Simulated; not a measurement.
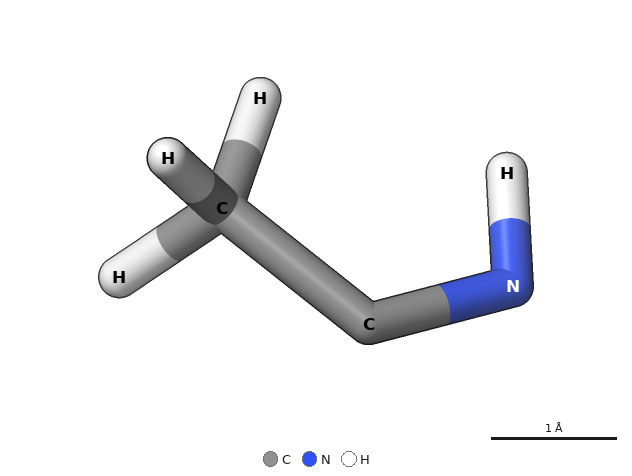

The picture shows the input geometry.

Input:

```yaml
crystal:
  periodic: [false, false, false]
  atoms:
    - {symbol: C, position_ang: [-0.977474, 0.385319, -0.338763]}
    - {symbol: C, position_ang: [-0.100152, -0.685049, 0.297132]}
    - {symbol: N, position_ang: [1.152075, -0.414509, 0.475340]}
    - {symbol: H, position_ang: [-1.450175, 0.004182, -1.272542]}
    - {symbol: H, position_ang: [-1.818523, 0.659727, 0.338117]}
    - {symbol: H, position_ang: [1.394380, 0.577775, 0.127795]}
    - {symbol: H, position_ang: [-0.389062, 1.329674, -0.588588]}
basis:
  gaussian: {orbitals: def2-TZVPD}
total_charge: -1
hamiltonian: {xc: pbe0, dispersion: d4}
relax: {f_tol: 0.005, max_steps: 200}
```

It was started with:

```sh
dft run in.yaml --threads 2 --pin off --events-out ev --progress --plain --max-ram 4352MiB
```

Result (its end):

```
mean field -3624.22150160 eV, -133.1876835982 hartree, gradient 9.7e-6 eV, S^2 0.000000; 1 other end points of the search recorded, 0 dependent functions left out
the calculation of the forces begins
reference -3624.22153179 eV, -133.1876847076 hartree; 12, 12 occupied and 135, 135 virtual orbitals, 731 factors
Total energy: -3624.31050304 eV, -133.1909543408 hartree
Atom 0 at    -0.971809     0.389326    -0.338998 Å, force     0.000395     0.000222    -0.000305 eV/Å
Atom 1 at    -0.099865    -0.678067     0.295074 Å, force    -0.001316    -0.000157    -0.000258 eV/Å
Atom 2 at     1.139563    -0.405646     0.468614 Å, force     0.001204     0.000613     0.000263 eV/Å
Atom 3 at    -1.434451     0.008384    -1.259255 Å, force    -0.000048    -0.000231     0.000257 eV/Å
Atom 4 at    -1.799056     0.655932     0.332274 Å, force    -0.000081    -0.000352     0.000099 eV/Å
Atom 5 at     1.370405     0.569699     0.124997 Å, force    -0.000288    -0.000558    -0.000077 eV/Å
Atom 6 at    -0.393718     1.317491    -0.584215 Å, force     0.000134     0.000462     0.000021 eV/Å
Dipole moment:    -0.293223     0.596478    -0.309796 e Å
```

The PBE0-D4/def2-TZVPD run behind this (7 atoms in its input) took 13 s of wall time on 2 threads of Arm Neoverse V2. The host was shared, and the program was a development build.
